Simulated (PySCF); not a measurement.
Property calculation, with input and output: SiHBrF₂

- system: SiHBrF₂, SMILES F[SiH](F)Br
- method: B3LYP/aug-cc-pVDZ, RKS (PySCF 2.14.0)

The geometry comes from this level: PBE0-D4/def2-TZVP.

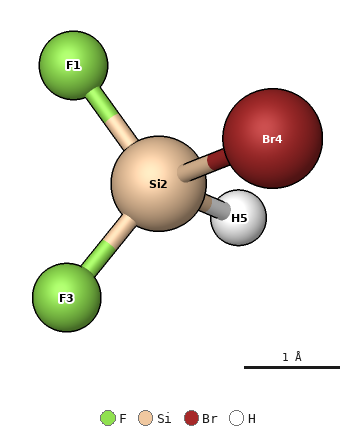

*The structure (ball-and-stick view, seen at a tilt; atoms are numbered from 1 in the order of the input).*

## Input file (calc.py)
```python
import numpy
from pyscf import gto, scf, dft, lo

system = gto.Mole()
system.atom = '''
F     -0.424999    -0.748898     2.894871
Si     0.234704     0.004724     0.086549
F      0.397220     2.979531    -0.032503
Br    -2.790748    -1.282935    -2.403543
H      2.678120    -1.091695    -0.623610
'''
system.verbose = 3
system.basis = 'aug-cc-pvdz'
system.max_memory = 1860
system.unit = 'bohr'
system.build()

mf = dft.RKS(system, xc='b3lyp')
mf.conv_tol = 1e-10
mf.grids.level = 4
mf.kernel()
if not mf.converged:
    mf = mf.newton().run(mf.mo_coeff, mf.mo_occ)

energy = mf.e_tot
print('E = %.10f Eh' % energy)
mf.analyze()
quad = mf.quad_moment()
occ = mf.mo_coeff[:, mf.mo_occ > 0]
iaos = lo.vec_lowdin(lo.iao.iao(system, occ), mf.get_ovlp())
c = iaos.T @ mf.get_ovlp() @ occ
pop_iao, q_iao = scf.hf.mulliken_pop(lo.iao.reference_mol(system), (c * mf.mo_occ[mf.mo_occ > 0]) @ c.T, numpy.eye(c.shape[0]), verbose=0)
print('IAO charges', numpy.round(q_iao, 4))
```

Run on 1 thread of Arm Neoverse V1, 24 GiB of memory available, shared host.

Launched with:
```bash
OMP_NUM_THREADS=1 python calc.py
```

## Log
```
converged SCF energy = -3064.13874723033
E = -3064.1387472303 Eh
**** MO energy ****
MO #1   energy= -482.902197873415  occ= 2
MO #2   energy= -66.2786406738852  occ= 2
MO #3   energy= -62.5544626427065  occ= 2
MO #4   energy= -56.370419452883   occ= 2
MO #5   energy= -56.3683543039892  occ= 2
MO #6   energy= -56.3683458327452  occ= 2
MO #7   energy= -24.7347135562423  occ= 2
MO #8   energy= -24.7347065552178  occ= 2
MO #9   energy= -8.73589849662039  occ= 2
MO #10  energy= -6.56300981520982  occ= 2
MO #11  energy= -6.55477052126516  occ= 2
MO #12  energy= -6.55474768402055  occ= 2
MO #13  energy= -5.41266860063215  occ= 2
MO #14  energy= -3.77327222876053  occ= 2
MO #15  energy= -3.7726745647191   occ= 2
MO #16  energy= -3.76936605139525  occ= 2
MO #17  energy= -2.6741013089396   occ= 2
MO #18  energy= -2.67157355195158  occ= 2
MO #19  energy= -2.6715477476021   occ= 2
MO #20  energy= -2.66497153068567  occ= 2
MO #21  energy= -2.66496862952449  occ= 2
MO #22  energy= -1.24287350910528  occ= 2
MO #23  energy= -1.22326703507711  occ= 2
MO #24  energy= -0.813199639180444 occ= 2
MO #25  energy= -0.601887627438363 occ= 2
MO #26  energy= -0.528851596640604 occ= 2
MO #27  energy= -0.508317594376478 occ= 2
MO #28  energy= -0.498541221842524 occ= 2
MO #29  energy= -0.464395039452586 occ= 2
MO #30  energy= -0.451732654556845 occ= 2
MO #31  energy= -0.441074395632992 occ= 2
MO #32  energy= -0.380680919634206 occ= 2
MO #33  energy= -0.331714189675364 occ= 2
MO #34  energy= -0.330238287487426 occ= 2
MO #35  energy= -0.0177169795265399 occ= 0
MO #36  energy= -0.00553788788842818 occ= 0
MO #37  energy= -0.00413926641018257 occ= 0
MO #38  energy= 0.00443451544704576 occ= 0
MO #39  energy= 0.0349807370718134 occ= 0
MO #40  energy= 0.0496194568319233 occ= 0
MO #41  energy= 0.0496987958951367 occ= 0
MO #42  energy= 0.0642894572611832 occ= 0
MO #43  energy= 0.072198436735162  occ= 0
MO #44  energy= 0.0848536490312732 occ= 0
MO #45  energy= 0.0886730259575697 occ= 0
MO #46  energy= 0.119163209042463  occ= 0
MO #47  energy= 0.123565601104963  occ= 0
MO #48  energy= 0.149418135545367  occ= 0
MO #49  energy= 0.167972019693637  occ= 0
MO #50  energy= 0.174954578090809  occ= 0
MO #51  energy= 0.19710303410838   occ= 0
MO #52  energy= 0.208848713067137  occ= 0
MO #53  energy= 0.20963447920212   occ= 0
MO #54  energy= 0.231880105817171  occ= 0
MO #55  energy= 0.239788383878618  occ= 0
MO #56  energy= 0.246210277879054  occ= 0
MO #57  energy= 0.257610592737617  occ= 0
MO #58  energy= 0.270343507770722  occ= 0
MO #59  energy= 0.27514821305523   occ= 0
MO #60  energy= 0.333695228846465  occ= 0
MO #61  energy= 0.347648530706964  occ= 0
MO #62  energy= 0.364661216714358  occ= 0
MO #63  energy= 0.381612685438628  occ= 0
MO #64  energy= 0.385931063966907  occ= 0
MO #65  energy= 0.39921897028875   occ= 0
MO #66  energy= 0.434635666051906  occ= 0
MO #67  energy= 0.462971174139776  occ= 0
MO #68  energy= 0.473904396680401  occ= 0
MO #69  energy= 0.505847550403756  occ= 0
MO #70  energy= 0.531476710224606  occ= 0
MO #71  energy= 0.540711989194845  occ= 0
MO #72  energy= 0.559118685293308  occ= 0
MO #73  energy= 0.588105781774604  occ= 0
MO #74  energy= 0.684286488349607  occ= 0
MO #75  energy= 0.707514815263019  occ= 0
MO #76  energy= 0.764046459682946  occ= 0
MO #77  energy= 0.764719959686612  occ= 0
MO #78  energy= 0.785990831060373  occ= 0
MO #79  energy= 0.818147457680835  occ= 0
MO #80  energy= 0.819863246594677  occ= 0
MO #81  energy= 0.988892803614117  occ= 0
MO #82  energy= 1.01307403960381   occ= 0
MO #83  energy= 1.03999303342432   occ= 0
MO #84  energy= 1.05369703648062   occ= 0
MO #85  energy= 1.07263402101035   occ= 0
MO #86  energy= 1.10179229847641   occ= 0
MO #87  energy= 1.13431833045707   occ= 0
MO #88  energy= 1.17041177093356   occ= 0
MO #89  energy= 1.17745225070573   occ= 0
MO #90  energy= 1.24169790097784   occ= 0
MO #91  energy= 1.29153607742663   occ= 0
MO #92  energy= 1.29673062114855   occ= 0
MO #93  energy= 1.30374607863344   occ= 0
MO #94  energy= 1.32686559281786   occ= 0
MO #95  energy= 1.34595905625559   occ= 0
MO #96  energy= 1.36351780348595   occ= 0
MO #97  energy= 1.41970928799468   occ= 0
MO #98  energy= 1.4608823424994    occ= 0
MO #99  energy= 1.50504153827689   occ= 0
MO #100 energy= 1.52269201301779   occ= 0
MO #101 energy= 1.69414311767088   occ= 0
MO #102 energy= 1.8024120633567    occ= 0
MO #103 energy= 1.82330976034189   occ= 0
MO #104 energy= 1.86109295840267   occ= 0
MO #105 energy= 1.91730317037548   occ= 0
MO #106 energy= 2.04607208389414   occ= 0
MO #107 energy= 2.67875698704845   occ= 0
MO #108 energy= 2.84919600517328   occ= 0
MO #109 energy= 4.41517495579117   occ= 0
MO #110 energy= 4.41959862271882   occ= 0
MO #111 energy= 4.45372990767433   occ= 0
MO #112 energy= 4.46504178990489   occ= 0
MO #113 energy= 4.54854185610593   occ= 0
MO #114 energy= 4.55225588239388   occ= 0
MO #115 energy= 4.5526102811479    occ= 0
MO #116 energy= 4.56257102146528   occ= 0
MO #117 energy= 4.61429715315798   occ= 0
MO #118 energy= 4.61911716300861   occ= 0
 ** Mulliken atomic charges  **
charge of    0F =     -0.49936
charge of    1Si =      1.34548
charge of    2F =     -0.49936
charge of    3Br =     -0.23114
charge of    4H =     -0.11562
Dipole moment(X, Y, Z, Debye):  0.80282, -0.69294, -0.65679
Traceless quadrupole moment (Debye*A):

IAO charges [-0.5161  1.406  -0.5161 -0.2289 -0.145 ]
```

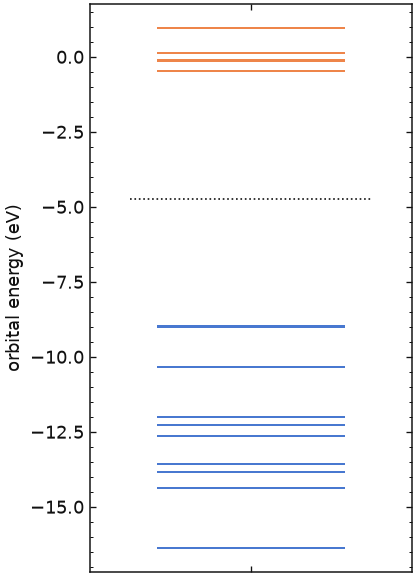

*Orbital energies near the frontier; the dotted line parts filled from empty levels, and levels within 0.02 eV of each other stand side by side.*

Highest filled −8.99 eV, lowest empty −0.48 eV, 8.51 eV apart.

## Summary

| quantity | value |
| --- | --- |
| outcome | converged |
| total energy | −3064.138747 hartree |
| basis functions | 118 |
| HOMO | −8.99 eV |
| LUMO | −0.48 eV |
| dipole moment | 1.25 D |
| wall time | 20 s |
| peak memory | 0.65 GiB |
